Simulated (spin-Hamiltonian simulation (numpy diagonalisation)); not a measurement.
# EPR of an aluminium centre at 9.6 and 240 GHz

Powder spectra of a spin-1/2 centre with an aluminium nucleus, simulated with one spin Hamiltonian at two microwave frequencies and drawn against g in place of the field. Parameters: spin S = 1/2; g = 2.0227, 2.0262 and 2.0234 along x, y and z; A⊥(²⁷Al) = 561 MHz and A∥(²⁷Al) = 627 MHz. The lines are 0.65 and 0.72 mT wide in this order (peak to peak).

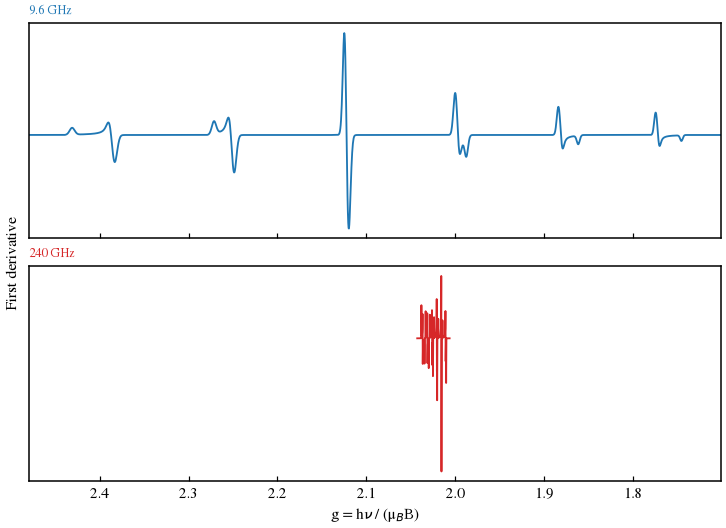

On this scale the two ends of the g tensor, 2.0262 and 2.0227, stay in place. In field they move apart in proportion to the frequency: 0.586 mT at 9.6 GHz and 14.6 mT at 240 GHz. The hyperfine splitting by ²⁷Al is about the same in field at each frequency, so on the g scale it shrinks as the frequency grows.
